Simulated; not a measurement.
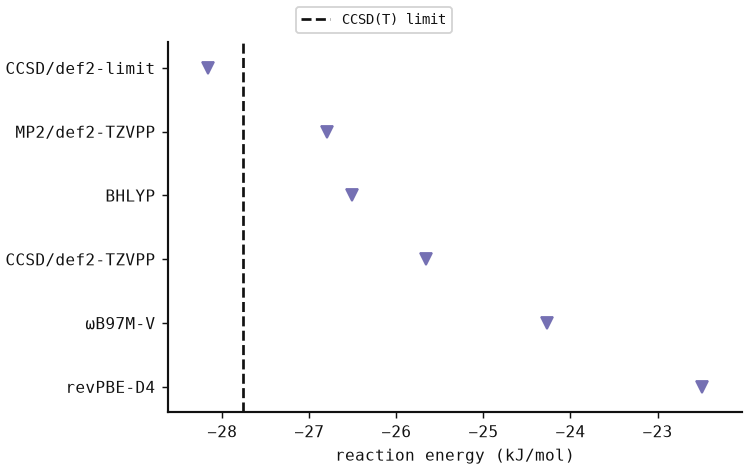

Electronic reaction energy of CH₅GaO (C[O][GaH2]) + C₃H₁₀AlN (CC(C)[NH][AlH2]) → C₂H₇GaO (C[O][GaH][CH3]) + C₂H₈AlN (CC[NH][AlH2]) (SMILES in brackets) at several levels (functionals in def2-TZVPP unless a basis is named), isolated molecules at PBE0-D4 triple-zeta geometries, minima by their frequencies, no zero-point or thermal terms. The line is frozen-core CCSD(T) at the basis limit (MP2 extrapolated from triple and quadruple zeta, plus CCSD(T) less MP2 in a smaller set). No dispersion term is added to BHLYP. The distance of MP2/def2-TZVPP and CCSD/def2-TZVPP to the limit includes basis error.

> Which level comes closest to the line (CCSD(T) limit), and which misses most?

Closest CCSD/def2-limit (−28.2 kJ/mol), against −27.8 kJ/mol; farthest revPBE-D4 (−22.5 kJ/mol).

> What range do the values span, the line included?

From −28.2 kJ/mol (CCSD/def2-limit) to −22.5 kJ/mol (revPBE-D4).

Caveats: no scalar relativity up to krypton; outer-core shells are correlated without core-valence functions, which makes the correlated values less sure; one conformer of each flexible molecule.
